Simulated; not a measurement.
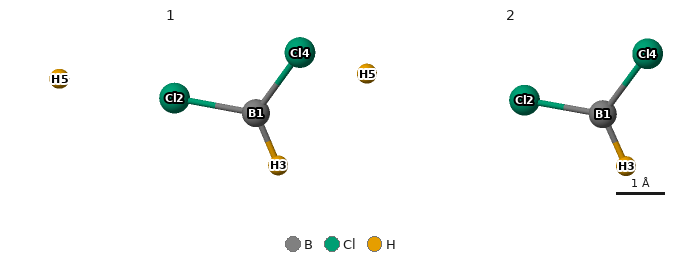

Two geometries of BH$_{2}$Cl$_{2}$ (multiplicity 2), drawn at one scale. One is the start of a relaxation, the other its converged end. The picture is a ball-and-stick view, seen from a free direction.

Theory: UKS PBE/def2-SVP. Settings: collinear spin; force threshold 0.03 eV/Å; at most 50 steps.

Which of the two is the end point?

Structure 2 is the relaxed one. The run was meant to prepare an end point of a later path (reaction) calculation, from a guessed geometry; whether the relaxed structure still is that end point isn't judged here. The atom that moves furthest after the best rigid fit is H5 (0.72 Å). By element the largest moves are H 0.72 Å, Cl 0.22 Å, B 0.15 Å. Some distances before and after: B1–Cl2 1.819 → 1.749 Å, B1–Cl4 1.740 → 1.749 Å. After 7 geometry steps the energy has fallen by 2.09 kcal/mol. Largest force component: 1.4 eV/Å at the start, 0.0042 eV/Å at the end. The run took 14 s on 1 thread of Arm Neoverse V2 (shared host), peak memory 0.12 GiB.

Limits of the set-up: the start holds two separate molecules, 2.6 Å apart at their closest, whose relative position is a soft coordinate and is computed without a dispersion correction.
